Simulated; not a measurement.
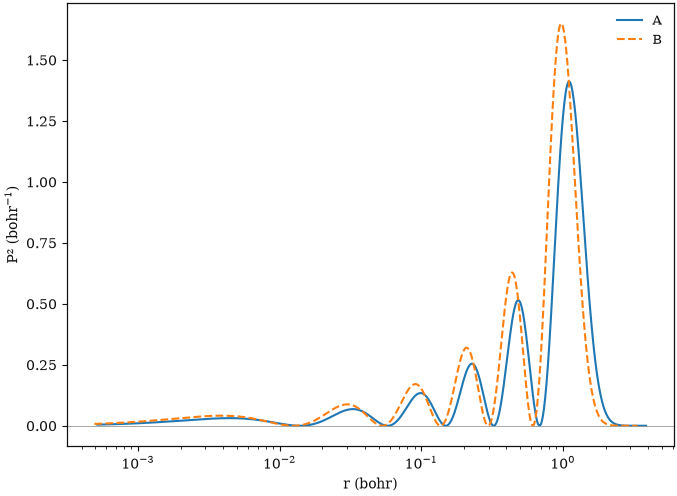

Two nuclei with the same 82 electrons, [Xe] 4f14 5d10 6s2 6p2 (high spin), were computed: Bk¹⁵⁺; No²⁰⁺. Level of theory: scalar-relativistic Kohn-Sham, PBEsol, spin-polarised, spherical densities, point nucleus. Computed with the in-house radial solver.

The plot shows P² of the 6s up orbital in both runs (large components where relativistic).

**Which curve belongs to which run?**

A is Bk¹⁵⁺ (⟨r⟩ = 1.13 bohr, eigenvalue −299.3 eV); B is No²⁰⁺ (⟨r⟩ = 0.980 bohr, eigenvalue −450.1 eV). The larger nuclear charge pulls the orbital in.

Cost: of two timed runs behind this, the shorter needed 0.26 s of wall time and the longer 0.27 s, on one thread (processor not recorded).
